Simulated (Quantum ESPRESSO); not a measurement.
## Fixed-spin-moment curve of CrTe

Aim: the energy of CrTe as a function of the total spin moment of its primitive cell.

Program: Quantum ESPRESSO 7.5. Level of theory: PBE; plane waves with GBRV 1.5 PBE potentials, no spin-orbit coupling. Results are calculated unless marked as measured.

### 1. The starting structure

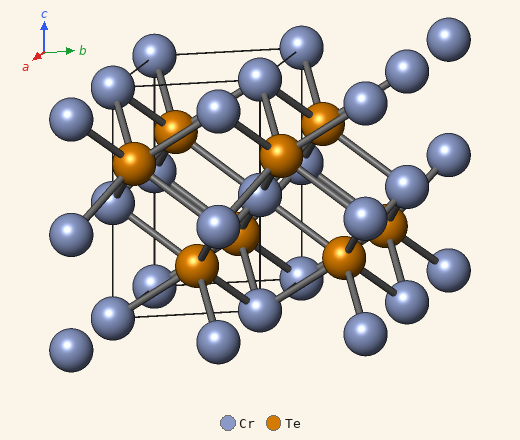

The cell as given, slightly off an axis (chromium light blue, tellurium orange). 2×2×1 cells are drawn. Bonds to atoms that aren't drawn are left out. Some periodic images of atoms are drawn too.

The lattice constants were typed from memory of published values and not checked against a source.

### 2. The free run

File pw.in:

```
&CONTROL
  calculation = 'scf'
  prefix = 'pwscf'
  outdir = './tmp'
  pseudo_dir = './pseudo'
  disk_io = 'nowf'
/
&SYSTEM
  ibrav = 0
  celldm(1) = 8
  nat = 4
  ntyp = 2
  ecutwfc = 40
  ecutrho = 280
  nbnd = 31
  occupations = 'smearing'
  smearing = 'fd'
  degauss = 0.00367493
  nspin = 2
  starting_magnetization(1) = 0.2143
  starting_magnetization(2) = 0
/
&ELECTRONS
  conv_thr = 8d-09
  electron_maxstep = 150
  mixing_beta = 0.3
/
ATOMIC_SPECIES
Cr     51.9961 cr_pbe_v1.5.uspp.F.UPF
Te    127.6000 te_pbe_v1.uspp.F.UPF
CELL_PARAMETERS alat
   0.9425009046571    0.0000000000000    0.0000000000000
  -0.4712504523286    0.8162296412254    0.0000000000000
   0.0000000000000    0.0000000000000    1.4692620618965
ATOMIC_POSITIONS crystal
Cr      0.0000000000    0.0000000000    0.0000000000
Cr      0.0000000000    0.0000000000    0.5000000000
Te      0.3333333300    0.6666666700    0.2500000000
Te      0.6666666700    0.3333333300    0.7500000000
K_POINTS automatic
10 10 6 0 0 0
```

Started as:

```sh
OMP_NUM_THREADS=1 mpirun -n 4 pw.x -nk 4 -in pw.in > pw.out
```

Log:

```text
Program PWSCF v.7.5 starts

     Message from routine setup:
     using ibrav=0 with symmetry is DISCOURAGED, use correct ibrav instead

     K-points division:     npool     =       4
     Subspace diagonalization in iterative solution of the eigenvalue problem:

     G-vector sticks info
     --------------------
     sticks:   dense  smooth     PW     G-vecs:    dense   smooth      PW
     Sum        1099     637    187                45729    19823    3199

     Using Slab Decomposition

     bravais-lattice index     =            0
     lattice parameter (alat)  =       8.0000  a.u.
     unit-cell volume          =     578.7132 (a.u.)^3
     number of atoms/cell      =            4
     number of atomic types    =            2
     number of electrons       =        40.00
     number of Kohn-Sham states=           31
     kinetic-energy cutoff     =      40.0000  Ry
     charge density cutoff     =     280.0000  Ry
     scf convergence threshold =      8.0E-09
     mixing beta               =       0.3000
     number of iterations used =            8  plain     mixing
     Exchange-correlation= SLA  PW   PBE  PBE
                           (   1   4   3   4   0   0   0)

     celldm(1)=   8.000000  celldm(2)=   0.000000  celldm(3)=   0.000000
     celldm(4)=   0.000000  celldm(5)=   0.000000  celldm(6)=   0.000000

     crystal axes: (cart. coord. in units of alat)
               a(1) = (   0.942501   0.000000   0.000000 )
               a(2) = (  -0.471250   0.816230   0.000000 )
               a(3) = (   0.000000   0.000000   1.469262 )

     reciprocal axes: (cart. coord. in units 2 pi/alat)
               b(1) = (  1.061007  0.612573 -0.000000 )
               b(2) = (  0.000000  1.225145  0.000000 )
               b(3) = (  0.000000 -0.000000  0.680614 )

     PseudoPot. # 1 for Cr read from file:
     cr_pbe_v1.5.uspp.F.UPF
     Pseudo is Ultrasoft + core correction, Zval = 14.0
     Generated by new atomic code, or converted to UPF format
     Using radial grid of  857 points,  6 beta functions with:
                l(1) =   0
                l(2) =   0
                l(3) =   1
                l(4) =   1
                l(5) =   2
                l(6) =   2
     Q(r) pseudized with  8 coefficients,  rinner =    0.950   0.950   0.950
                                                       0.950   0.950

     PseudoPot. # 2 for Te read from file:
     te_pbe_v1.uspp.F.UPF
     Pseudo is Ultrasoft + core correction, Zval =  6.0
     Generated by new atomic code, or converted to UPF format
     Using radial grid of  891 points,  5 beta functions with:
                l(1) =   0
                l(2) =   0
                l(3) =   1
                l(4) =   1
                l(5) =   2
     Q(r) pseudized with  6 coefficients,  rinner =    1.800   1.800   1.800
                                                       1.800   1.800

     atomic species   valence    mass     pseudopotential
     Cr               14.00    51.99610     Cr( 1.00)
     Te                6.00   127.60000     Te( 1.00)

     Starting magnetic structure
     atomic species   magnetization
     Cr              0.214
     Te              0.000

     24 Sym. Ops., with inversion, found (12 have fractional translation)

   Cartesian axes

     site n.     atom                  positions (alat units)
         1        Cr     tau(   1) = (   0.0000000   0.0000000   0.0000000  )
         2        Cr     tau(   2) = (   0.0000000   0.0000000   0.7346310  )
         3        Te     tau(   3) = (  -0.0000000   0.5441531   0.3673155  )
         4        Te     tau(   4) = (   0.4712505   0.2720765   1.1019465  )

     number of k points=    56  Fermi-Dirac smearing, width (Ry)=  0.0037
                       cart. coord. in units 2pi/alat
        k(    1) = (   0.0000000   0.0000000   0.0000000), wk =   0.0016667
        k(    2) = (   0.0000000   0.0000000   0.1134356), wk =   0.0033333
        k(    3) = (   0.0000000   0.0000000   0.2268713), wk =   0.0033333
        k(    4) = (   0.0000000   0.0000000  -0.3403069), wk =   0.0016667
        k(    5) = (   0.0000000   0.1225145   0.0000000), wk =   0.0100000
        [... 51 further k-points ...]

     Dense  grid:    45729 G-vectors     FFT dimensions: (  45,  45,  64)

     Smooth grid:    19823 G-vectors     FFT dimensions: (  32,  32,  48)

     Check: negative core charge=   -0.000002
     Generating pointlists ...
     new r_m :   0.2708 (alat units)  2.1665 (a.u.) for type    1
     new r_m :   0.2708 (alat units)  2.1665 (a.u.) for type    2

     Initial potential from superposition of free atoms

     starting charge      37.9995, renormalised to      40.0000

     negative rho (up, down):  1.830E-03 1.180E-03
     Starting wfcs are   28 randomized atomic wfcs +    3 random wfcs

     Self-consistent Calculation

     iteration #  1     ecut=    40.00 Ry     beta= 0.30
     Davidson diagonalization with overlap
     ethr =  1.00E-02,  avg # of iterations =  5.6

     negative rho (up, down):  1.553E-03 1.799E-03

     total energy              =    -403.31431043 Ry
     estimated scf accuracy    <       2.37246872 Ry

     total magnetization       =     4.92 Bohr mag/cell
     absolute magnetization    =     5.05 Bohr mag/cell

     iteration #  2     ecut=    40.00 Ry     beta= 0.30
     Davidson diagonalization with overlap
     ethr =  5.93E-03,  avg # of iterations =  2.8

     negative rho (up, down):  1.010E-03 1.970E-03

     total energy              =    -403.80053932 Ry
     estimated scf accuracy    <       1.15231795 Ry

     total magnetization       =     6.24 Bohr mag/cell
     absolute magnetization    =     6.76 Bohr mag/cell

     iteration #  3     ecut=    40.00 Ry     beta= 0.30
     Davidson diagonalization with overlap
     ethr =  2.88E-03,  avg # of iterations =  1.5

     negative rho (up, down):  2.180E-04 2.925E-03

     total energy              =    -403.96906390 Ry
     estimated scf accuracy    <       0.03146997 Ry

     total magnetization       =     6.46 Bohr mag/cell
     absolute magnetization    =     6.77 Bohr mag/cell

     [... further iterations left out ...]

     iteration # 10     ecut=    40.00 Ry     beta= 0.30
     Davidson diagonalization with overlap
     ethr =  1.36E-08,  avg # of iterations =  2.0

     negative rho (up, down):  0.000E+00 8.968E-03

     total energy              =    -403.98773706 Ry
     estimated scf accuracy    <       0.00000011 Ry

     total magnetization       =     7.22 Bohr mag/cell
     absolute magnetization    =     7.69 Bohr mag/cell

     iteration # 11     ecut=    40.00 Ry     beta= 0.30
     Davidson diagonalization with overlap
     ethr =  2.79E-10,  avg # of iterations =  3.7

     negative rho (up, down):  0.000E+00 8.973E-03

     total energy              =    -403.98773721 Ry
     estimated scf accuracy    <       0.00000004 Ry

     total magnetization       =     7.22 Bohr mag/cell
     absolute magnetization    =     7.69 Bohr mag/cell

     iteration # 12     ecut=    40.00 Ry     beta= 0.30
     Davidson diagonalization with overlap
     ethr =  1.03E-10,  avg # of iterations =  2.4

     negative rho (up, down):  0.000E+00 8.972E-03

     total energy              =    -403.98773726 Ry
     estimated scf accuracy    <       0.00000002 Ry

     total magnetization       =     7.22 Bohr mag/cell
     absolute magnetization    =     7.69 Bohr mag/cell

     iteration # 13     ecut=    40.00 Ry     beta= 0.30
     Davidson diagonalization with overlap
     ethr =  3.90E-11,  avg # of iterations =  2.2

     negative rho (up, down):  0.000E+00 8.972E-03

     Magnetic moment per site  (integrated on atomic sphere of radius R)
     atom   1 (R=0.271)  charge= 12.6185  magn=  3.3879
     atom   2 (R=0.271)  charge= 12.6185  magn=  3.3879
     atom   3 (R=0.271)  charge=  3.4314  magn= -0.0874
     atom   4 (R=0.271)  charge=  3.4314  magn= -0.0874

     End of self-consistent calculation

     Number of k-points >= 100: set verbosity='high' to print the bands.

     the Fermi energy is    11.1324 ev

!    total energy              =    -403.98773728 Ry
     estimated scf accuracy    <          3.7E-10 Ry
     smearing contrib. (-TS)   =      -0.00171736 Ry
     internal energy E=F+TS    =    -403.98601992 Ry

     The total energy is F=E-TS. E is the sum of the following terms:
     one-electron contribution =    -221.43444380 Ry
     hartree contribution      =     126.22527223 Ry
     xc contribution           =     -74.39849529 Ry
     ewald contribution        =    -234.37835306 Ry

     total magnetization       =     7.22 Bohr mag/cell
     absolute magnetization    =     7.69 Bohr mag/cell

     convergence has been achieved in  13 iterations

=------------------------------------------------------------------------------=
   JOB DONE.
=------------------------------------------------------------------------------=
```

Elapsed: 36 s, on 4 MPI ranks of AMD EPYC 7B13 (Zen 3), shared host; peak memory 0.59 GiB.

Spin moment in the atom's sphere by atom:

```csv
atom,spin moment in the atom's sphere (μB)
Cr1,3.39
Cr2,3.39
Te3,-0.09
Te4,-0.09
```

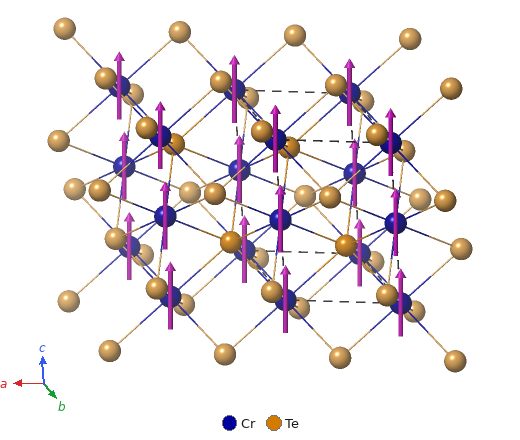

Spin moment in the atom's sphere as arrows, the longest 3.39 μB. Up and down stand for the sign. Arrows give size and sign along the axis of quantisation, drawn up and down the page. 2×1×1 cells are drawn. Some periodic images of atoms are drawn too.

Read from the output:

- smearing term TS: 0.02337 eV
- magnetization: 7.221 μB
- absolute magnetization: 7.69 μB
- final state: ferromagnetic

### 3. Moment fixed at 0 μB

The two spin channels are filled to separate Fermi energies, so that the total moment meets the target. Half of the up one less the down one is the slope dE/dM.

Edit pw.in of step 2 so:

```diff
@@ -14,3 +14,3 @@
   ecutrho = 280
-  nbnd = 31
+  nbnd = 34
   occupations = 'smearing'
@@ -19,4 +19,5 @@
   nspin = 2
-  starting_magnetization(1) = 0.2143
+  starting_magnetization(1) = 0.0107
   starting_magnetization(2) = 0
+  tot_magnetization = 0
 /
```

Log:

```text
     [... lines left out ...]
Program PWSCF v.7.5 starts
     [... lines left out ...]
     number of atoms/cell      =            4
     [... lines left out ...]
     number of electrons       =        40.00 (up:  20.00, down:  20.00)
     number of Kohn-Sham states=           34
     kinetic-energy cutoff     =      40.0000  Ry
     charge density cutoff     =     280.0000  Ry
     scf convergence threshold =      8.0E-09
     [... lines left out ...]
     24 Sym. Ops., with inversion, found (12 have fractional translation)
     [... lines left out ...]
     number of k points=    56  Fermi-Dirac smearing, width (Ry)=  0.0037
     [... lines left out ...]
     iteration # 13     ecut=    40.00 Ry     beta= 0.30
     [... lines left out ...]
     Magnetic moment per site  (integrated on atomic sphere of radius R)
     atom   1 (R=0.271)  charge= 12.6081  magn=  0.0001
     atom   2 (R=0.271)  charge= 12.6081  magn=  0.0001
     atom   3 (R=0.271)  charge=  3.3646  magn= -0.0000
     atom   4 (R=0.271)  charge=  3.3646  magn= -0.0000
     [... lines left out ...]
     the spin up/dw Fermi energies are    10.7481   10.7477 ev
!    total energy              =    -403.83118177 Ry
     estimated scf accuracy    <          7.4E-09 Ry
     smearing contrib. (-TS)   =      -0.00827130 Ry
     [... lines left out ...]
     total magnetization       =    -0.00 Bohr mag/cell
     absolute magnetization    =     0.01 Bohr mag/cell
     convergence has been achieved in  13 iterations
```

Wall time 35 s (4 MPI ranks); peak memory 0.6 GiB.

Numbers from this step:

* magnetization: 0 μB
* absolute magnetization: 0.006 μB
* half the difference of the two Fermi energies: 0.2 meV
* largest moment: 0 μB

### 4. Moment fixed at 0.886 μB

Edit pw.in of step 3 so:

```diff
@@ -19,5 +19,5 @@
   nspin = 2
-  starting_magnetization(1) = 0.0107
+  starting_magnetization(1) = 0.0316
   starting_magnetization(2) = 0
-  tot_magnetization = 0
+  tot_magnetization = 0.886
 /
```

Log:

```text
     [... lines left out ...]
Program PWSCF v.7.5 starts
     [... lines left out ...]
     number of atoms/cell      =            4
     [... lines left out ...]
     number of electrons       =        40.00 (up:  20.44, down:  19.56)
     number of Kohn-Sham states=           34
     kinetic-energy cutoff     =      40.0000  Ry
     charge density cutoff     =     280.0000  Ry
     scf convergence threshold =      8.0E-09
     [... lines left out ...]
     24 Sym. Ops., with inversion, found (12 have fractional translation)
     [... lines left out ...]
     number of k points=    56  Fermi-Dirac smearing, width (Ry)=  0.0037
     [... lines left out ...]
     iteration # 20     ecut=    40.00 Ry     beta= 0.30
     [... lines left out ...]
     Magnetic moment per site  (integrated on atomic sphere of radius R)
     atom   1 (R=0.271)  charge= 12.6082  magn=  0.4642
     atom   2 (R=0.271)  charge= 12.6082  magn=  0.4642
     atom   3 (R=0.271)  charge=  3.3697  magn= -0.0232
     atom   4 (R=0.271)  charge=  3.3697  magn= -0.0232
     [... lines left out ...]
     the spin up/dw Fermi energies are    10.5683   11.0060 ev
!    total energy              =    -403.83998936 Ry
     estimated scf accuracy    <          5.8E-09 Ry
     smearing contrib. (-TS)   =      -0.00562743 Ry
     [... lines left out ...]
     total magnetization       =     0.89 Bohr mag/cell
     absolute magnetization    =     1.60 Bohr mag/cell
     convergence has been achieved in  20 iterations
```

Run time: 55 s. Hardware: 4 MPI ranks; peak memory 0.6 GiB; 3.7 min of CPU time.

Spin moment in the atom's sphere by atom:

```csv
atom,spin moment in the atom's sphere (μB)
Cr1,0.464
Cr2,0.464
Te3,-0.023
Te4,-0.023
```

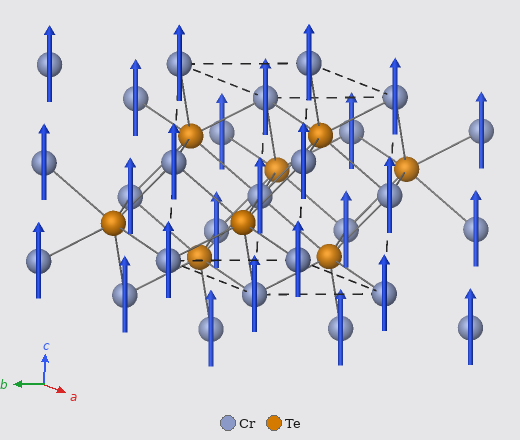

Spin moment in the atom's sphere as arrows, the longest 0.464 μB. Up and down stand for the sign. Arrows give size and sign along the axis of quantisation, drawn up and down the page. Bonds to atoms that aren't drawn are left out. 2×2×1 cells are drawn. Some periodic images of atoms are drawn too.

This step gave:

| Item | Value |
| --- | --- |
| magnetization | 0.886 μB |
| absolute magnetization | 1.598 μB |
| half the difference of the two Fermi energies | -218.8 meV |

### 5. Moment fixed at 1.772 μB

Edit pw.in of step 4 so:

```diff
@@ -19,5 +19,5 @@
   nspin = 2
-  starting_magnetization(1) = 0.0316
+  starting_magnetization(1) = 0.0633
   starting_magnetization(2) = 0
-  tot_magnetization = 0.886
+  tot_magnetization = 1.772
 /
```

Log:

```text
     [... lines left out ...]
Program PWSCF v.7.5 starts
     [... lines left out ...]
     number of atoms/cell      =            4
     [... lines left out ...]
     number of electrons       =        40.00 (up:  20.89, down:  19.11)
     number of Kohn-Sham states=           34
     kinetic-energy cutoff     =      40.0000  Ry
     charge density cutoff     =     280.0000  Ry
     scf convergence threshold =      8.0E-09
     [... lines left out ...]
     24 Sym. Ops., with inversion, found (12 have fractional translation)
     [... lines left out ...]
     number of k points=    56  Fermi-Dirac smearing, width (Ry)=  0.0037
     [... lines left out ...]
     iteration # 20     ecut=    40.00 Ry     beta= 0.30
     [... lines left out ...]
     Magnetic moment per site  (integrated on atomic sphere of radius R)
     atom   1 (R=0.271)  charge= 12.6086  magn=  0.9079
     atom   2 (R=0.271)  charge= 12.6086  magn=  0.9079
     atom   3 (R=0.271)  charge=  3.3742  magn= -0.0431
     atom   4 (R=0.271)  charge=  3.3742  magn= -0.0431
     [... lines left out ...]
     the spin up/dw Fermi energies are    10.5286   11.1339 ev
!    total energy              =    -403.85740261 Ry
     estimated scf accuracy    <          2.1E-09 Ry
     smearing contrib. (-TS)   =      -0.00414699 Ry
     [... lines left out ...]
     total magnetization       =     1.77 Bohr mag/cell
     absolute magnetization    =     2.28 Bohr mag/cell
     convergence has been achieved in  20 iterations
```

The job ended after 56 s (4 MPI ranks; peak memory 0.6 GiB).

Read from the output:

| Item | Value |
| --- | --- |
| magnetization | 1.772 μB |
| absolute magnetization | 2.282 μB |
| half the difference of the two Fermi energies | -302.6 meV |
| largest moment | 0.9079 μB |

### 6. The curve

The runs not shown differ in the target, the start and the number of states alone. The point at 7.22 μB is the free run, entered with slope zero.

Energy over the lowest against total spin moment:

```csv
total spin moment (μB a cell),energy over the lowest (meV a cell)
0.00,2130
0.89,2010
1.77,1773
2.66,1482
3.54,1141
4.43,771
5.32,419
6.20,141
7.09,2.57
7.22,0
7.98,106
8.86,1090
9.75,2468
```

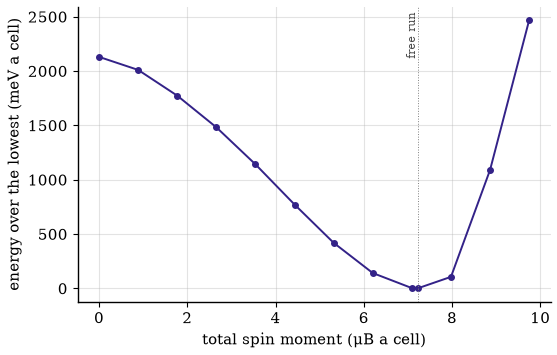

Energy over the lowest, plotted against total spin moment.

dE/dM against total spin moment:

```csv
total spin moment (μB a cell),dE/dM (meV/μB)
0.00,0.187
0.89,-219
1.77,-303
2.66,-358
3.54,-406
4.43,-418
5.32,-367
6.20,-252
7.09,-39.6
7.22,0
7.98,413
8.86,1405
9.75,1680
```

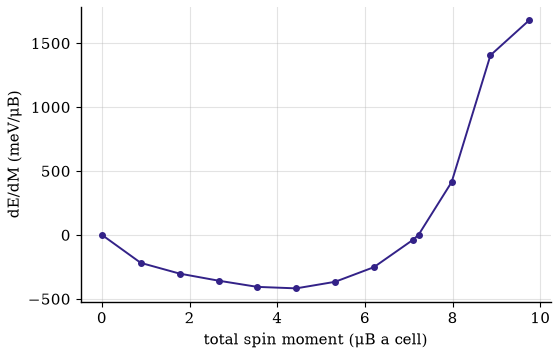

dE/dM, plotted against total spin moment.

Table of largest site moment by total spin moment:

```csv
total spin moment (μB a cell),largest site moment (μB)
0.00,1.0e-4
0.89,0.464
1.77,0.908
2.66,1.36
3.54,1.82
4.43,2.25
5.32,2.64
6.20,3.01
7.09,3.34
7.22,3.39
7.98,3.63
8.86,3.78
9.75,3.92
```

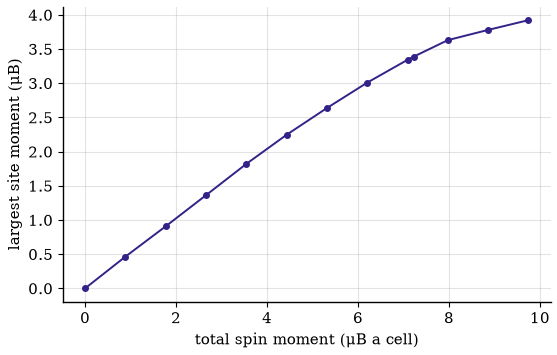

Largest site moment against total spin moment.

### 7. What came out

```
moment of the free run                              : 7.22 μB a cell
energy at zero total moment                         : 2130 meV a cell over the lowest
ΔE/ΔM² from the lowest point to 7.98 and to 6.20 μB : 186 and 136 meV/μB²
```

At zero total moment the site moments vanish, so the 2130 meV a cell is the energy of forming them. The points show one minimum alone. All runs start parallel; opposed orders may lie lower.

[Logs and program files are shortened in this print: banners, set-up blocks, solver, clock and traceback lines can be left out without a mark of their own.]

[Logs are printed without paths, hosts, clocks, repeated set-up lines and the standing remarks that a program may print on its own settings, such as how far it seeks lower states.]

[Hosts, paths, dates, database ids (printed as entryN), source tags and the programs' standing remarks are cut or masked in the printed files.]

[Where a cell is said to come from a database of computed structures, the database is the Materials Project.]
